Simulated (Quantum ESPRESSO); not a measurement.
# Band extrema and thermoelectric coefficients of ZrC (invented, zincblende type), part 4 of 6

Wanted: the gap, valleys, effective masses and constant-relaxation-time transport of ZrC (invented, zincblende type).

Quantum ESPRESSO 7.5; DFT PBE, scalar-relativistic, plane waves, PseudoDojo stringent norm-conserving pseudopotentials.

So far, gap on the ground-state mesh (eV): step 2 (a first look on a coarse mesh) 0.588; step 3 (relaxation) 0.490. The relaxed cell has a = 5.092 Å (conventional setting).

### Step 5. Band mesh and path

A mesh of 22×22×22 points at fixed density shows where the extrema lie and feeds the interpolation.

Contents of nscf.in:

```
&control
  verbosity = 'high'
   calculation = 'nscf'
   prefix = 'x'
   outdir = './tmp'
   pseudo_dir = './pseudo'
/
&system
  nbnd = 16
   ibrav = 0
   nat = 2
   ntyp = 2
   ecutwfc = 82.0
   occupations = 'fixed'
/
&electrons
  diago_full_acc = .true.
  diago_thr_init = 1.0d-9
   conv_thr = 1.0d-12
   mixing_beta = 0.7
   electron_maxstep = 100
/
ATOMIC_SPECIES
 Zr     91.2240  Zr.upf
 C      12.0110  C.upf
CELL_PARAMETERS angstrom
     0.000000000    2.545836114    2.545836114
     2.545836114    0.000000000    2.545836114
     2.545836114    2.545836114    0.000000000
ATOMIC_POSITIONS crystal
 Zr     0.000000000   0.000000000   0.000000000
 C      0.250000000   0.250000000   0.250000000
K_POINTS automatic
 22 22 22 0 0 0
```

Command:

```
> OMP_NUM_THREADS=1 mpirun -n 4 pw.x -nk 4 -in nscf.in > nscf.out
```

Output:

```text
[banner, memory and clock lines left out]
Program PWSCF v.7.5

     Atomic positions and unit cell read from directory:
     ./tmp/x.save/

     Message from routine setup:
     using ibrav=0 with symmetry is DISCOURAGED, use correct ibrav instead

     G-vector sticks info

     bravais-lattice index     =            0
     lattice parameter (alat)  =       6.8037  a.u.
     unit-cell volume          =     222.6988 (a.u.)^3
     number of atoms/cell      =            2
     number of atomic types    =            2
     number of electrons       =        16.00
     number of Kohn-Sham states=           16
     kinetic-energy cutoff     =      82.0000  Ry
     charge density cutoff     =     328.0000  Ry
     Exchange-correlation= PBE
                           (   1   4   3   4   0   0   0)

     celldm(1)=   6.803687  celldm(2)=   0.000000  celldm(3)=   0.000000
     celldm(4)=   0.000000  celldm(5)=   0.000000  celldm(6)=   0.000000

     crystal axes: (cart. coord. in units of alat)
               a(1) = (   0.000000   0.707107   0.707107 )
               a(2) = (   0.707107   0.000000   0.707107 )
               a(3) = (   0.707107   0.707107   0.000000 )

     reciprocal axes: (cart. coord. in units 2 pi/alat)
               b(1) = ( -0.707107  0.707107  0.707107 )
               b(2) = (  0.707107 -0.707107  0.707107 )
               b(3) = (  0.707107  0.707107 -0.707107 )

     PseudoPot. # 1 for Zr read from file:
     ./pseudo/Zr.upf
     Pseudo is Norm-conserving + core correction, Zval = 12.0
     Using radial grid of 1622 points,  6 beta functions with:
                l(1) =   0
                l(2) =   0
                l(3) =   1
                l(4) =   1
                l(5) =   2
                l(6) =   2

     PseudoPot. # 2 for C  read from file:
     ./pseudo/C.upf
     Pseudo is Norm-conserving + core correction, Zval =  4.0
     Using radial grid of 1248 points,  4 beta functions with:
                l(1) =   0
                l(2) =   0
                l(3) =   1
                l(4) =   1

     atomic species   valence    mass     pseudopotential
     Zr               12.00    91.22400     Zr( 1.00)
     C                 4.00    12.01100     C ( 1.00)

     24 Sym. Ops. (no inversion) found

   Cartesian axes

     site n.     atom                  positions (alat units)
         1        Zr     tau(   1) = (   0.0000000   0.0000000   0.0000000  )
         2        C      tau(   2) = (   0.3535534   0.3535534   0.3535534  )

   Crystallographic axes

     site n.     atom                  positions (cryst. coord.)
         1        Zr     tau(   1) = (  0.0000000  0.0000000  0.0000000  )
         2        C      tau(   2) = (  0.2500000  0.2500000  0.2500000  )

     number of k points=   328
                       cart. coord. in units 2pi/alat
        k(    1) = (   0.0000000   0.0000000   0.0000000), wk =   0.0001878
        k(    2) = (   0.0321412   0.0321412  -0.0321412), wk =   0.0015026
        k(    3) = (   0.0642824   0.0642824  -0.0642824), wk =   0.0015026
        k(    4) = (   0.0964237   0.0964237  -0.0964237), wk =   0.0015026
        k(    5) = (   0.1285649   0.1285649  -0.1285649), wk =   0.0015026
        k(    6) = (   0.1607061   0.1607061  -0.1607061), wk =   0.0015026
        [...]

                       cryst. coord.
        k(    1) = (   0.0000000   0.0000000   0.0000000), wk =   0.0001878
        k(    2) = (  -0.0000000  -0.0000000   0.0454545), wk =   0.0015026
        k(    3) = (  -0.0000000  -0.0000000   0.0909091), wk =   0.0015026
        k(    4) = (  -0.0000000  -0.0000000   0.1363636), wk =   0.0015026
        k(    5) = (  -0.0000000  -0.0000000   0.1818182), wk =   0.0015026
        k(    6) = (  -0.0000000  -0.0000000   0.2272727), wk =   0.0015026
        [...]

     Dense  grid:    22227 G-vectors     FFT dimensions: (  40,  40,  40)

     Dynamical RAM for                 wfc:       0.68 MB

     Dynamical RAM for     wfc (w. buffer):       0.68 MB

     Dynamical RAM for           str. fact:       0.68 MB

     Dynamical RAM for           local pot:       0.00 MB

     Dynamical RAM for          nlocal pot:       1.11 MB

     Dynamical RAM for                qrad:       2.91 MB

     Dynamical RAM for          rho,v,vnew:       2.48 MB

     Dynamical RAM for           G-vectors:       1.44 MB

     Dynamical RAM for          h,s,v(r/c):       0.05 MB

     Dynamical RAM for          <psi|beta>:       0.01 MB

     Dynamical RAM for                 psi:       1.36 MB

     Dynamical RAM for                hpsi:       1.36 MB

     Dynamical RAM for      wfcinit/wfcrot:       1.37 MB

     The potential is recalculated from file :
     ./tmp/x.save/charge-density

     Starting wfcs are   14 randomized atomic wfcs +    2 random wfcs

     Band Structure Calculation
     Davidson diagonalization with overlap

     Computing kpt #:     1  of    82 on this pool

     Computing kpt #:     2  of    82 on this pool

     Computing kpt #:     3  of    82 on this pool

     Computing kpt #:     4  of    82 on this pool

     Computing kpt #:     5  of    82 on this pool

     Computing kpt #:     6  of    82 on this pool

     Computing kpt #:     7  of    82 on this pool

     Computing kpt #:     8  of    82 on this pool

     Computing kpt #:     9  of    82 on this pool

     Computing kpt #:    10  of    82 on this pool

     Computing kpt #:    11  of    82 on this pool

     Computing kpt #:    12  of    82 on this pool

     Computing kpt #:    13  of    82 on this pool

     Computing kpt #:    14  of    82 on this pool

     Computing kpt #:    15  of    82 on this pool

     Computing kpt #:    16  of    82 on this pool

[...]
Computing kpt #:    75  of    82 on this pool

     Computing kpt #:    76  of    82 on this pool

     Computing kpt #:    77  of    82 on this pool

     Computing kpt #:    78  of    82 on this pool

     Computing kpt #:    79  of    82 on this pool

     Computing kpt #:    80  of    82 on this pool

     Computing kpt #:    81  of    82 on this pool

     Computing kpt #:    82  of    82 on this pool

     ethr =  1.00E-09,  avg # of iterations = 28.0

     End of band structure calculation

          k = 0.0000 0.0000 0.0000 (  2741 PWs)   bands (ev):

   -37.2124 -15.1251 -15.1251 -15.1251   0.9327   8.4998   8.4998   8.4998
    13.8380  13.8380  14.1403  19.1778  19.1778  19.1778  25.0067  25.0067

          k = 0.0321 0.0321-0.0321 (  2737 PWs)   bands (ev):

   -37.2116 -15.1341 -15.1264 -15.1264   0.9611   8.4617   8.5171   8.5171
    13.8125  13.8125  14.2366  19.1188  19.2154  19.2154  24.5956  25.0032

          k = 0.0643 0.0643-0.0643 (  2761 PWs)   bands (ev):

   -37.2094 -15.1603 -15.1299 -15.1299   1.0436   8.3614   8.5668   8.5668
    13.7460  13.7460  14.5058  18.9605  19.3084  19.3084  23.7788  25.0013

          k = 0.0964 0.0964-0.0964 (  2773 PWs)   bands (ev):

   -37.2059 -15.2012 -15.1355 -15.1355   1.1724   8.2323   8.6427   8.6427
    13.6646  13.6646  14.8919  18.7529  19.4040  19.4040  22.8339  25.0263

     [... levels at further points cut ...]
          k =-0.7071 0.3214-0.0000 (  2786 PWs)   bands (ev):

   -37.1616 -15.4532 -15.3647 -15.2808   2.6168   8.1234   9.4799  10.7263
    11.2914  13.8153  15.3390  16.5357  18.1264  23.0031  23.1641  23.7876

     highest occupied, lowest unoccupied level (ev):    10.7812   11.2658

     XML data file, pseudopotentials, collected wavefunctions
```

Wall time 24 s (4 MPI ranks of Arm Neoverse V2, shared host); peak memory 0.08 GiB; 97 s of CPU time.

Numbers from this step:

```yaml
gap_on_the_band_mesh: 0.4846 eV
```

### Step 6. Bands along a path

Eigenvalues along a path through the zone show the dispersion between the points of the mesh.

A path through the symmetry points, for the eye.

bands.in, as its differences from nscf.in of step 5:

```diff
@@ -2,3 +2,3 @@
   verbosity = 'high'
-   calculation = 'nscf'
+   calculation = 'bands'
    prefix = 'x'
@@ -32,3 +32,12 @@
  C      0.250000000   0.250000000   0.250000000
-K_POINTS automatic
- 22 22 22 0 0 0
+K_POINTS crystal
+ 50
+   0.000000000  0.000000000  0.000000000 1
+  -0.062500000 -0.062500000  0.000000000 1
+  -0.125000000 -0.125000000  0.000000000 1
+  -0.187500000 -0.187500000  0.000000000 1
+  -0.250000000 -0.250000000  0.000000000 1
+  -0.312500000 -0.312500000  0.000000000 1
+  -0.375000000 -0.375000000  0.000000000 1
+  -0.437500000 -0.437500000  0.000000000 1
+      [... 42 more points cut here ...]
```

Command:

```
> OMP_NUM_THREADS=1 mpirun -n 4 pw.x -nk 4 -in bands.in > bands.out
```

Output:

```text
[banner, memory and clock lines left out]
Program PWSCF v.7.5

     Atomic positions and unit cell read from directory:
     ./tmp/x.save/

     Message from routine setup:
     using ibrav=0 with symmetry is DISCOURAGED, use correct ibrav instead

     G-vector sticks info

     bravais-lattice index     =            0
     lattice parameter (alat)  =       6.8037  a.u.
     unit-cell volume          =     222.6988 (a.u.)^3
     number of atoms/cell      =            2
     number of atomic types    =            2
     number of electrons       =        16.00
     number of Kohn-Sham states=           16
     kinetic-energy cutoff     =      82.0000  Ry
     charge density cutoff     =     328.0000  Ry
     Exchange-correlation= PBE
                           (   1   4   3   4   0   0   0)

     celldm(1)=   6.803687  celldm(2)=   0.000000  celldm(3)=   0.000000
     celldm(4)=   0.000000  celldm(5)=   0.000000  celldm(6)=   0.000000

     crystal axes: (cart. coord. in units of alat)
               a(1) = (   0.000000   0.707107   0.707107 )
               a(2) = (   0.707107   0.000000   0.707107 )
               a(3) = (   0.707107   0.707107   0.000000 )

     reciprocal axes: (cart. coord. in units 2 pi/alat)
               b(1) = ( -0.707107  0.707107  0.707107 )
               b(2) = (  0.707107 -0.707107  0.707107 )
               b(3) = (  0.707107  0.707107 -0.707107 )

     PseudoPot. # 1 for Zr read from file:
     ./pseudo/Zr.upf
     Pseudo is Norm-conserving + core correction, Zval = 12.0
     Using radial grid of 1622 points,  6 beta functions with:
                l(1) =   0
                l(2) =   0
                l(3) =   1
                l(4) =   1
                l(5) =   2
                l(6) =   2

     PseudoPot. # 2 for C  read from file:
     ./pseudo/C.upf
     Pseudo is Norm-conserving + core correction, Zval =  4.0
     Using radial grid of 1248 points,  4 beta functions with:
                l(1) =   0
                l(2) =   0
                l(3) =   1
                l(4) =   1

     atomic species   valence    mass     pseudopotential
     Zr               12.00    91.22400     Zr( 1.00)
     C                 4.00    12.01100     C ( 1.00)

     24 Sym. Ops. (no inversion) found

   Cartesian axes

     site n.     atom                  positions (alat units)
         1        Zr     tau(   1) = (   0.0000000   0.0000000   0.0000000  )
         2        C      tau(   2) = (   0.3535534   0.3535534   0.3535534  )

   Crystallographic axes

     site n.     atom                  positions (cryst. coord.)
         1        Zr     tau(   1) = (  0.0000000  0.0000000  0.0000000  )
         2        C      tau(   2) = (  0.2500000  0.2500000  0.2500000  )

     number of k points=    50
                       cart. coord. in units 2pi/alat
        k(    1) = (   0.0000000   0.0000000   0.0000000), wk =   0.0400000
        k(    2) = (   0.0000000   0.0000000  -0.0883883), wk =   0.0400000
        k(    3) = (   0.0000000   0.0000000  -0.1767767), wk =   0.0400000
        k(    4) = (   0.0000000  -0.0000000  -0.2651650), wk =   0.0400000
        k(    5) = (   0.0000000   0.0000000  -0.3535534), wk =   0.0400000
        k(    6) = (  -0.0000000   0.0000000  -0.4419417), wk =   0.0400000
        [...]

                       cryst. coord.
        k(    1) = (   0.0000000   0.0000000   0.0000000), wk =   0.0400000
        k(    2) = (  -0.0625000  -0.0625000   0.0000000), wk =   0.0400000
        k(    3) = (  -0.1250000  -0.1250000   0.0000000), wk =   0.0400000
        k(    4) = (  -0.1875000  -0.1875000   0.0000000), wk =   0.0400000
        k(    5) = (  -0.2500000  -0.2500000   0.0000000), wk =   0.0400000
        k(    6) = (  -0.3125000  -0.3125000   0.0000000), wk =   0.0400000
        [...]

     Dense  grid:    22227 G-vectors     FFT dimensions: (  40,  40,  40)

     Dynamical RAM for                 wfc:       0.68 MB

     Dynamical RAM for     wfc (w. buffer):       0.68 MB

     Dynamical RAM for           str. fact:       0.68 MB

     Dynamical RAM for           local pot:       0.00 MB

     Dynamical RAM for          nlocal pot:       1.11 MB

     Dynamical RAM for                qrad:       2.91 MB

     Dynamical RAM for          rho,v,vnew:       2.48 MB

     Dynamical RAM for           G-vectors:       1.44 MB

     Dynamical RAM for          h,s,v(r/c):       0.05 MB

     Dynamical RAM for          <psi|beta>:       0.01 MB

     Dynamical RAM for                 psi:       1.36 MB

     Dynamical RAM for                hpsi:       1.36 MB

     Dynamical RAM for      wfcinit/wfcrot:       1.37 MB

     The potential is recalculated from file :
     ./tmp/x.save/charge-density

     Starting wfcs are   14 randomized atomic wfcs +    2 random wfcs

     Band Structure Calculation
     Davidson diagonalization with overlap

     Computing kpt #:     1  of    13 on this pool

     Computing kpt #:     2  of    13 on this pool

     Computing kpt #:     3  of    13 on this pool

     Computing kpt #:     4  of    13 on this pool

     Computing kpt #:     5  of    13 on this pool

     Computing kpt #:     6  of    13 on this pool

     Computing kpt #:     7  of    13 on this pool

     Computing kpt #:     8  of    13 on this pool

     Computing kpt #:     9  of    13 on this pool

     Computing kpt #:    10  of    13 on this pool

     Computing kpt #:    11  of    13 on this pool

     Computing kpt #:    12  of    13 on this pool

     Computing kpt #:    13  of    13 on this pool

     ethr =  1.00E-09,  avg # of iterations = 26.4

     End of band structure calculation

          k = 0.0000 0.0000 0.0000 (  2741 PWs)   bands (ev):

   -37.2124 -15.1251 -15.1251 -15.1251   0.9327   8.4998   8.4998   8.4998
    13.8380  13.8380  14.1403  19.1778  19.1778  19.1778  25.0067  25.0067

          k = 0.0000 0.0000-0.0884 (  2753 PWs)   bands (ev):

   -37.2105 -15.1421 -15.1310 -15.1310   1.0038   8.3811   8.5569   8.5569
    13.6645  13.8820  14.3820  19.1841  19.1841  19.1979  24.5057  24.7775

          k = 0.0000 0.0000-0.1768 (  2766 PWs)   bands (ev):

   -37.2050 -15.1896 -15.1477 -15.1477   1.2051   8.0920   8.7267   8.7267
    13.2071  14.0101  15.0350  19.1449  19.1449  19.2246  23.8384  24.3015

          k = 0.0000-0.0000-0.2652 (  2778 PWs)   bands (ev):

   -37.1968 -15.2593 -15.1725 -15.1725   1.5017   7.7590   9.0031   9.0031
    12.6176  14.2106  15.9300  18.9061  18.9061  19.1564  23.3694  23.9848

     [... levels at further points cut ...]
          k = 0.0000 0.0000-0.7071 (  2778 PWs)   bands (ev):

   -37.1617 -15.5375 -15.2772 -15.2772   2.5908   7.1444  10.7812  10.7812
    11.4183  15.2257  15.3872  15.9451  15.9451  22.9546  23.3089  25.2715

     XML data file, pseudopotentials, collected wavefunctions
```

Elapsed: 4.4 s, on 4 MPI ranks; peak memory 0.09 GiB.

The electronic bands at the labelled points (eV, zero at the Fermi or highest occupied level of the dense run; v1 is the highest filled band, c1 the lowest empty one):

```csv
point,v3,v2,v1,c1,c2,c3,c4
Γ,-2.28,-2.28,-2.28,3.06,3.06,3.36,8.40
X,-3.64,0.00,0.00,0.64,4.44,4.61,5.16
U,-2.97,-0.60,-0.55,0.61,3.45,4.21,6.46
jump to K,-2.97,-0.60,-0.55,0.61,3.45,4.21,6.46
Γ,-2.28,-2.28,-2.28,3.06,3.06,3.36,8.40
L,-2.32,-1.69,-1.69,3.68,3.74,3.74,6.58
W,-2.62,-1.35,-0.06,0.51,3.02,4.56,5.77
X,-3.64,0.00,0.00,0.64,4.44,4.61,5.16
```

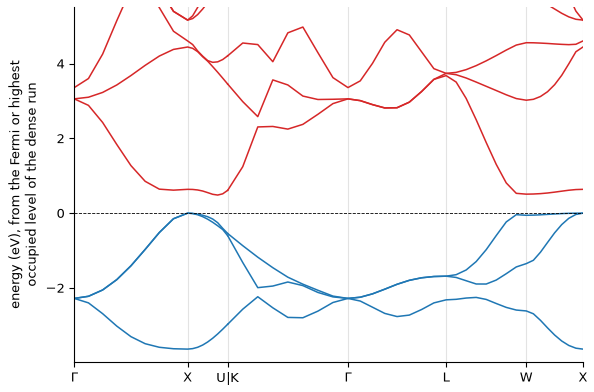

Electronic bands along the path; lines of filled and empty bands in two colours.

The path shows an indirect gap of 0.48 eV (valence top at X, conduction bottom between X and U). The least direct gap is 0.57 eV.

[end of part 4 of 6]

[Launcher and loader lines and one remark on files are left out of these logs.]

[Logs are printed without paths, hosts, clocks, repeated set-up lines and the standing remarks that a program may print on its own settings, such as how far it seeks lower states.]

[Hosts, paths, dates, database ids (printed as entryN), source tags and the programs' standing remarks are cut or masked in the printed files.]
